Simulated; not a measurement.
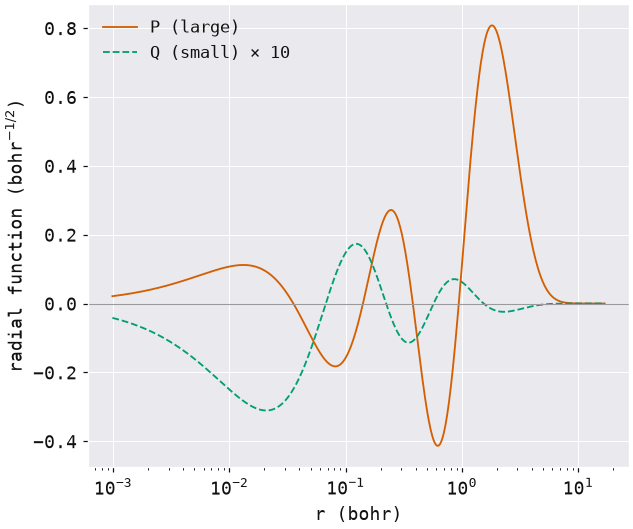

Sb⁺ (Z = 51, 50 electrons) in the configuration [Kr] 4d9 5s2 5p3 (4d3/2: 4, 4d5/2: 5, 5p1/2: 2, 5p3/2: 1). All numbers are computed, not measured: Dirac Kohn-Sham, LDA (Slater exchange, Perdew-Wang correlation), spin-unpolarised, spherical densities, point nucleus (the in-house radial solver).

```
Z 51
configuration [Kr] 4d9 5s2 5p3 6s0 4f0 5d0 6p0
relativity Dirac
functional lda,pw
spin unpolarised
j_filling energy
nucleus point
c 137.035999084
```

The plot shows the large and small radial components of the 5s1/2 spinor.

Read the plot.

The spinor has κ = −1: the large component has l = 0 and 4 radial nodes (r = 0.0355, 0.141, 0.378 and 0.940 bohr), the small one has l = 1. The small component carries 0.010 % of the norm; ⟨r⟩ = 2.07 bohr and the eigenvalue is −23.0 eV.

Timing: the run behind this needed 0.13 s on one thread (processor not recorded).
